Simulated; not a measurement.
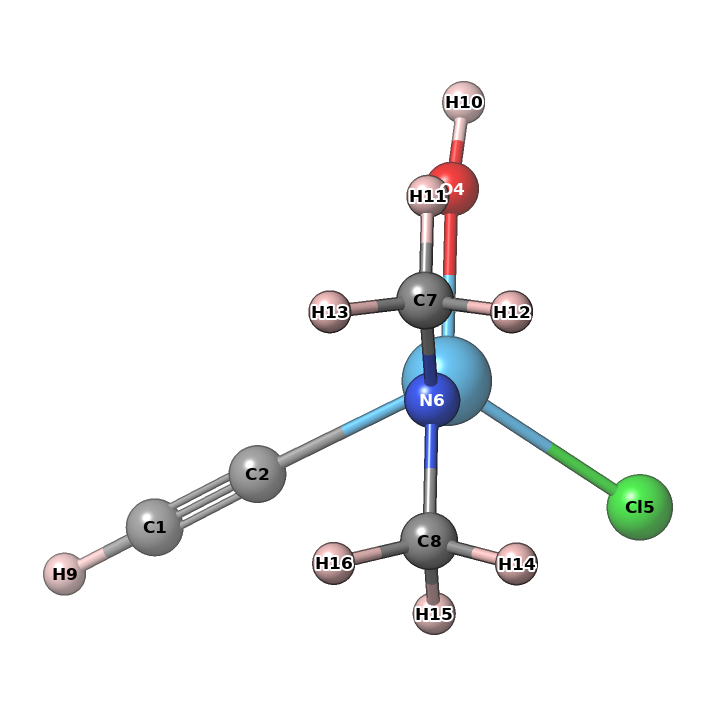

Hf3 lies behind N6. The molecule seen nearly along the N6–Hf3 bond, N6 in front. Atoms fade into the background with distance from the viewer. Charge 0, singlet. Computed geometry: PBE0-D4/def2-TZVP optimisation.

Question: What is the torsion angle C7–N6–Hf3–Cl5? The sign is positive where the front bond must turn clockwise to cover the back bond.

Answer: 125°, anticlinal.

Timing: the PBE0-D4/def2-TZVP relaxation behind this (16 atoms in its input) took 66 s of wall time on one NVIDIA H100 GPU, with 2 threads of AMD EPYC 7R13. The host and GPU were shared, and the program was a development build.
